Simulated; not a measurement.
# Breaking a chain at one bond: linear Ag chain

Runs of a linear Ag chain, by PBE; each point is a run of its own. Both spins are treated alike. The vertical scale is logarithmic.

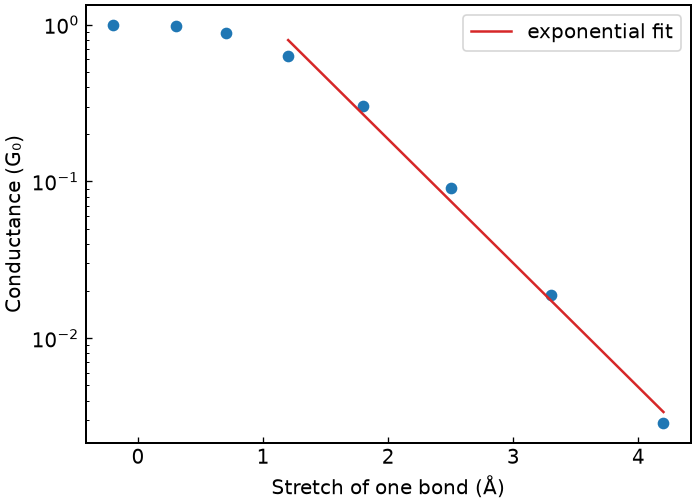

With the bond near its usual length the chain conducts 0.995 G₀; stretched by 4.2 Å it has 0.0029 G₀ left. Beyond 0.9 Å of stretch the conductance falls by a factor e for every 0.55 Å, which is a decay of β = 1.82 per Å.

| Stretch of one bond (Å) | Conductance (G₀) |
| --- | --- |
| −0.2 | 0.995 |
| 0.3 | 0.983 |
| 0.7 | 0.885 |
| 1.2 | 0.634 |
| 1.8 | 0.302 |
| 2.5 | 0.0903 |
| 3.3 | 0.0187 |
| 4.2 | 0.00289 |

Unless a measurement is named, the values are calculated.

Measured cost of this study's runs, whether or not they are used above (SCF, transmission and DOS, PBE, Ag, 12 atoms, k-mesh 1×1×4, cutoff 420 eV): 8 runs, 26 to 40 s each, on 4 threads of Intel Xeon Platinum 8375C at 2.90GHz (Ice Lake), shared host.
